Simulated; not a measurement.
Geometry relaxation of AlH3Cl2O2 (part 1 of 2)

- system: AlH3Cl2O2
- method: RKS PBE/def2-SVP

The input holds or restrains some coordinates. It belongs to a series of runs on one base structure; here: pulled along the bonds that form and break, towards end A. Figures and captions count atoms from 1; the log counts them from 0 in places.

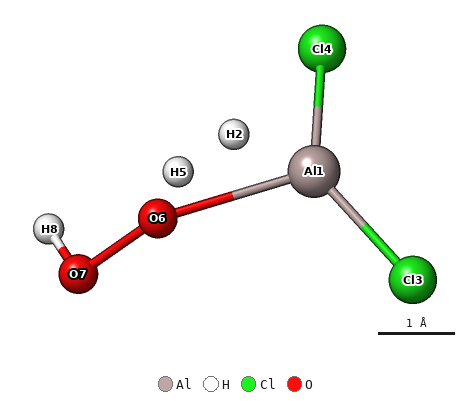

Figure 1. The structure as given in the input (ball-and-stick view, seen at a tilt; atoms are numbered from 1 in the order of the input). Sticks mark near contacts. Bond lengths as drawn: Al–Cl 2.01 to 2.02 Å, Al–O 2.18 Å, H–O 0.97 Å and O–O 1.41 Å.

The input:
```yaml
crystal:
  periodic: [false, false, false]
  atoms:
    - { symbol: Al, position_ang: [-0.3228, -1.2494, 0.2032] }
    - { symbol: H, position_ang: [-1.7036, 0.1951, 0.0657] }
    - { symbol: Cl, position_ang: [-0.4831, -2.4743, -1.3881] }
    - { symbol: Cl, position_ang: [0.0419, -1.5621, 2.165] }
    - { symbol: H, position_ang: [-0.9698, 0.7965, -0.1847] }
    - { symbol: O, position_ang: [0.3063, 0.7731, -0.3036] }
    - { symbol: O, position_ang: [1.3538, 1.6321, -0.6941] }
    - { symbol: H, position_ang: [1.7772, 1.8889, 0.1368] }
basis:
  gaussian: { orbitals: def2-SVP }
hamiltonian:
  xc: pbe
relax:
  f_tol: 0.15
  max_steps: 25
  restrain:
    - { distance: [0, 5], at: 3.17, k: 30.0 }
    - { distance: [4, 1], at: 1.92, k: 30.0 }
    - { distance: [0, 1], at: 1.52, k: 30.0 }
    - { distance: [4, 5], at: 0.97, k: 30.0 }
```

Run as:
```bash
dft run input.yaml --threads 2 --pin off --max-ram 3072MiB --backend cpu --events-out ev --progress --plain --runs-dir out
```

The program's output:
```
The last accepted step is kept in [file] (removed where the run ends without a failure and the disk answers)
Engine: dft, aarch64-unknown-linux-gnu
Functional definition: PBE
  parameter kappa = 0.804
  parameter beta = 0.06672455060314922
  exchange = pbe_x(kappa = kappa, mu = beta*pi^2/3)
  correlation = pbe_c(beta = beta)
1043 factors; their error is unknown
mean field evaluation 1: about -35749.7599 eV, gradient 4.5e1 eV
mean field evaluation 2: about -35715.4980 eV, gradient 1.3e2 eV
mean field evaluation 4: about -35753.8159 eV, gradient 6.3e0 eV
mean field evaluation 8: about -35753.9001 eV, gradient 4.4e-2 eV
mean field evaluation 16: about -35753.8436 eV, gradient 2.4e-5 eV
mean field -35753.84357821 eV, -1313.9295166736 hartree, gradient 2.4e-5 eV, S^2 0.000000; 0 other end points of the search recorded, 0 dependent functions left out
the calculation of the forces begins
reference -35753.84361457 eV, -1313.9295180097 hartree; 33, 33 occupied and 64, 64 virtual orbitals, 1043 factors
relax step   1: F+E_penalty+E_count = -35753.84357821 eV  Δ(F+E_penalty+E_count) = +0.000e0 eV  max|allowed force component| = 4.017e0 eV/Å  E_restraint = 32.94200967 eV  max|allowed force component, restraints' pulls added| = 3.057e1 eV/Å  Δτ_max = 0.0000 Å  (27 SCF iters, accepted)
  distance Al 0 - O 5 = 2.1779 Å
  distance H 4 - H 1 = 0.9812 Å
  distance Al 0 - H 1 = 2.0030 Å
  distance H 4 - O 5 = 1.2818 Å
these checks for a lower state are left out or cut short: starts, cluster_reference, orbital_swaps, neighbouring_geometries, increment
1043 factors; their error is unknown
mean field -35753.36335455 eV, -1313.9118687798 hartree, gradient 1.3e-5 eV, S^2 0.000000; 0 other end points of the search recorded, 0 dependent functions left out
[... from here on the field's lines of each further geometry are left out, up to the last ...]
relax step   2: F+E_penalty+E_count = -35753.36335455 eV  Δ(F+E_penalty+E_count) = +4.802e-1 eV  max|allowed force component| = 4.739e0 eV/Å  E_restraint = 15.55493425 eV  max|allowed force component, restraints' pulls added| = 1.970e1 eV/Å  Δτ_max = 0.1950 Å  (35 SCF iters, accepted)
relax step   3: F+E_penalty+E_count = -35753.18580441 eV  Δ(F+E_penalty+E_count) = +1.776e-1 eV  max|allowed force component| = 6.172e0 eV/Å  E_restraint = 5.06034289 eV  max|allowed force component, restraints' pulls added| = 1.013e1 eV/Å  Δτ_max = 0.1946 Å  (33 SCF iters, accepted)
relax step   4: F+E_penalty+E_count = -35753.33462302 eV  Δ(F+E_penalty+E_count) = -1.488e-1 eV  max|allowed force component| = 5.102e0 eV/Å  E_restraint = 1.12933289 eV  max|allowed force component, restraints' pulls added| = 4.001e0 eV/Å  Δτ_max = 0.1961 Å  (32 SCF iters, accepted)
relax step   5: F+E_penalty+E_count = -35753.62988353 eV  Δ(F+E_penalty+E_count) = -2.953e-1 eV  max|allowed force component| = 4.113e0 eV/Å  E_restraint = 0.14500587 eV  max|allowed force component, restraints' pulls added| = 2.432e0 eV/Å  Δτ_max = 0.1911 Å  (33 SCF iters, accepted)
relax step   6: F+E_penalty+E_count = -35754.09976616 eV  Δ(F+E_penalty+E_count) = -4.699e-1 eV  max|allowed force component| = 2.868e0 eV/Å  E_restraint = 0.07133111 eV  max|allowed force component, restraints' pulls added| = 1.847e0 eV/Å  Δτ_max = 0.1999 Å  (31 SCF iters, accepted)
relax step   7: F+E_penalty+E_count = -35754.37071210 eV  Δ(F+E_penalty+E_count) = -2.709e-1 eV  max|allowed force component| = 1.053e0 eV/Å  E_restraint = 0.02860073 eV  max|allowed force component, restraints' pulls added| = 6.076e-1 eV/Å  Δτ_max = 0.1989 Å  (31 SCF iters, accepted)
relax step   8: F+E_penalty+E_count = -35754.44808642 eV  Δ(F+E_penalty+E_count) = -7.737e-2 eV  max|allowed force component| = 4.275e-1 eV/Å  E_restraint = 0.01398227 eV  max|allowed force component, restraints' pulls added| = 1.701e-1 eV/Å  Δτ_max = 0.1996 Å  (32 SCF iters, accepted)
relax step   9: F+E_penalty+E_count = -35754.45954705 eV  Δ(F+E_penalty+E_count) = -1.146e-2 eV  max|allowed force component| = 4.533e-1 eV/Å  E_restraint = 0.00970420 eV  max|allowed force component, restraints' pulls added| = 6.309e-2 eV/Å  Δτ_max = 0.1102 Å  (28 SCF iters, accepted)
relax step  10: F+E_penalty+E_count = -35754.44066033 eV  Δ(F+E_penalty+E_count) = +1.889e-2 eV  max|allowed force component| = 1.336e0 eV/Å  E_restraint = 0.01630291 eV  max|allowed force component, restraints' pulls added| = 1.336e0 eV/Å  Δτ_max = 0.1957 Å  (33 SCF iters, rejected (line search))
relax step  11: F+E_penalty+E_count = -35754.46761848 eV  Δ(F+E_penalty+E_count) = -8.071e-3 eV  max|allowed force component| = 4.568e-1 eV/Å  E_restraint = 0.01132166 eV  max|allowed force component, restraints' pulls added| = 3.907e-1 eV/Å  Δτ_max = 0.0948 Å  (28 SCF iters, accepted)
relax step  12: F+E_penalty+E_count = -35754.47839838 eV  Δ(F+E_penalty+E_count) = -1.078e-2 eV  max|allowed force component| = 4.524e-1 eV/Å  E_restraint = 0.01055426 eV  max|allowed force component, restraints' pulls added| = 1.949e-1 eV/Å  Δτ_max = 0.1000 Å  (28 SCF iters, accepted)
relax step  13: F+E_penalty+E_count = -35754.49049592 eV  Δ(F+E_penalty+E_count) = -1.210e-2 eV  max|allowed force component| = 5.163e-1 eV/Å  E_restraint = 0.01189899 eV  max|allowed force component, restraints' pulls added| = 4.975e-1 eV/Å  Δτ_max = 0.1463 Å  (34 SCF iters, accepted)
relax step  14: F+E_penalty+E_count = -35754.50367033 eV  Δ(F+E_penalty+E_count) = -1.317e-2 eV  max|allowed force component| = 4.912e-1 eV/Å  E_restraint = 0.01107505 eV  max|allowed force component, restraints' pulls added| = 1.268e-1 eV/Å  Δτ_max = 0.1026 Å  (27 SCF iters, accepted)
relax step  15: F+E_penalty+E_count = -35754.51780771 eV  Δ(F+E_penalty+E_count) = -1.414e-2 eV  max|allowed force component| = 6.134e-1 eV/Å  E_restraint = 0.01226242 eV  max|allowed force component, restraints' pulls added| = 3.304e-1 eV/Å  Δτ_max = 0.1951 Å  (34 SCF iters, accepted)
relax step  16: F+E_penalty+E_count = -35754.51190114 eV  Δ(F+E_penalty+E_count) = +5.907e-3 eV  max|allowed force component| = 7.305e-1 eV/Å  E_restraint = 0.01213473 eV  max|allowed force component, restraints' pulls added| = 6.948e-1 eV/Å  Δτ_max = 0.1951 Å  (33 SCF iters, rejected (line search))
relax step  17: F+E_penalty+E_count = -35754.52723640 eV  Δ(F+E_penalty+E_count) = -9.429e-3 eV  max|allowed force component| = 5.719e-1 eV/Å  E_restraint = 0.01065665 eV  max|allowed force component, restraints' pulls added| = 1.265e-1 eV/Å  Δτ_max = 0.0968 Å  (28 SCF iters, accepted)
the calculation of the forces begins
reference -35754.53499602 eV, -1313.9549258094 hartree; 33, 33 occupied and 64, 64 virtual orbitals, 1043 factors
relax step  18: F+E_penalty+E_count = -35754.53496058 eV  Δ(F+E_penalty+E_count) = -7.724e-3 eV  max|allowed force component| = 5.090e-1 eV/Å  E_restraint = 0.01172280 eV  max|allowed force component, restraints' pulls added| = 1.180e-1 eV/Å  Δτ_max = 0.0975 Å  (28 SCF iters, accepted)
  distance Al 0 - O 5 = 3.1571 Å
  distance H 4 - H 1 = 1.9251 Å
  distance Al 0 - H 1 = 1.5418 Å
  distance H 4 - O 5 = 0.9808 Å
1043 factors; their error is unknown
mean field evaluation 160: about -35754.5350 eV, gradient 1.6e-2 eV
```

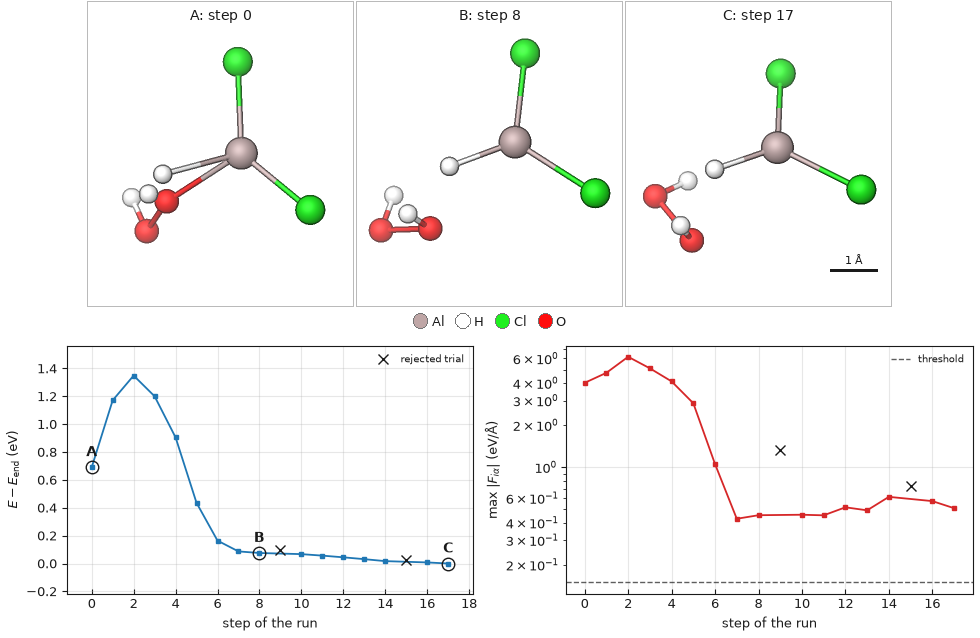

Figure 2. Frames of the restrained relaxation (ball-and-stick view, seen at a tilt) above the curves, on which the letters mark them (the first geometry is step 0 here and step 1 in the log).

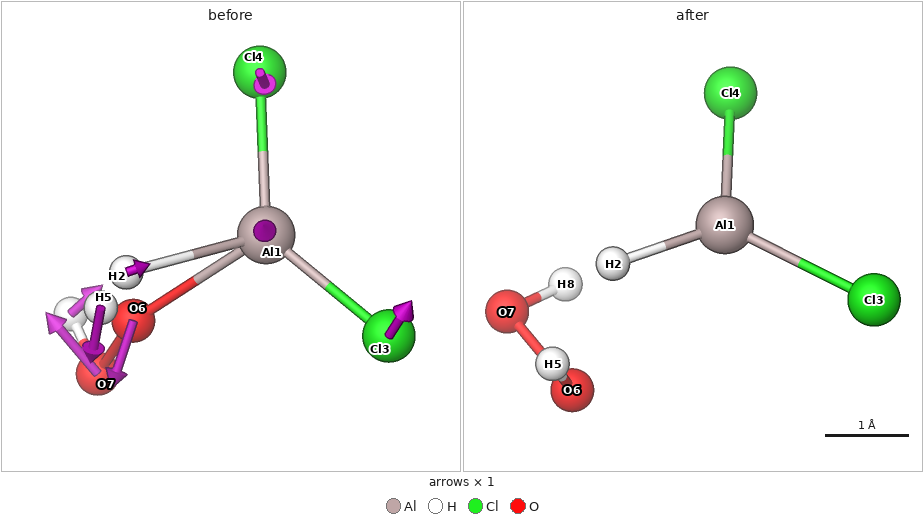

Figure 3. Before (left) and after (right) the restrained relaxation, at one scale (ball-and-stick view, seen at a tilt). The pink arrows give the displacements, at true length. The energy falls by 0.691 eV in 17 geometry steps. The largest force component goes from 4 to 0.51 eV/Å. The line search rejected the trial steps at points 9, 15 (counted from 0) and went back. The largest move after the best rigid fit is that of O7, 1.00 Å. By element the largest moves are O 1.00 Å, H 0.84 Å, Cl 0.65 Å, Al 0.41 Å. Among the contacts that change: Al1–O6 2.178 → 3.157 Å, Al1–H2 2.003 → 1.542 Å, H5–O6 1.282 → 0.981 Å, Al1–Cl3 2.015 → 2.105 Å. New bonds form: Al1–H2 (2.00 → 1.54 Å), H5–O6 (1.28 → 0.98 Å). Bonds break: Al1–O6 (2.18 → 3.16 Å). Among the angles that change: Cl3–Al1–Cl4 133.4° → 119.2°, H2–Al1–Cl4 107.6° → 120.4°, H2–Al1–Cl3 109.2° → 120.4°. (Atoms are counted from 1 in the order of the input.)

```
mean field -35754.53496058 eV, -1313.9549245070 hartree, gradient 2.3e-5 eV, S^2 0.000000; 1 other end points of the search recorded, 0 dependent functions left out
the calculation of the forces begins
reference -35754.53499602 eV, -1313.9549258094 hartree; 33, 33 occupied and 64, 64 virtual orbitals, 1043 factors
Total energy: -35754.53499602 eV, -1313.9549258094 hartree
Atom 0 at    -0.747013    -1.323556     0.296252 Å, force     0.509049    -0.223033    -0.062175 eV/Å
Atom 1 at    -1.628299    -0.089140     0.019497 Å, force    -0.479657     0.419686    -0.055098 eV/Å
Atom 2 at    -0.776692    -2.969690    -1.014962 Å, force    -0.000300     0.010314     0.023634 eV/Å
Atom 3 at     0.456907    -1.407284     2.024155 Å, force     0.022660     0.004435    -0.004142 eV/Å
Atom 4 at    -0.458238     1.186434    -0.823004 Å, force    -0.197535     0.059157    -0.019243 eV/Å
Atom 5 at     0.494257     1.249201    -1.048187 Å, force     0.171037    -0.178221     0.202974 eV/Å
Atom 6 at     0.962146     1.972358     0.138119 Å, force    -0.019505    -0.089178    -0.117967 eV/Å
Atom 7 at     1.696833     1.381577     0.408330 Å, force    -0.005748    -0.003161     0.032018 eV/Å
Dipole moment:    -0.128487    -0.013257     0.116240 e Å
```

Trajectory as extended XYZ (Å, eV, eV/Å), 18 frames, from step=1 to step=18:
```
8
Properties=species:S:1:pos:R:3:forces:R:3 step=1 energy=-35753.84358
Al   -0.3228   -1.2494    0.2032   -0.1545   4.0170  -0.8508
H    -1.7036    0.1951    0.0657    0.4371  -0.5568   0.0125
Cl   -0.4831   -2.4743   -1.3881   -0.0663  -1.2326  -1.1694
Cl    0.0419   -1.5621    2.1650    0.3298  -0.5655   1.5400
H    -0.9698    0.7965   -0.1847    0.1990   0.0167   0.0496
O     0.3063    0.7731   -0.3036   -1.0922  -1.7730   0.7947
O     1.3538    1.6321   -0.6941    0.2890   0.0211  -1.1732
H     1.7772    1.8889    0.1368    0.0580   0.0730   0.7965
```

Time and hardware: the PBE/def2-SVP relaxation behind this (8 atoms in its input) took 31 s (wall time) on 2 threads of Arm Neoverse V1, with a peak memory of 0.13 GiB. The host was shared with other jobs. The program was a development build.
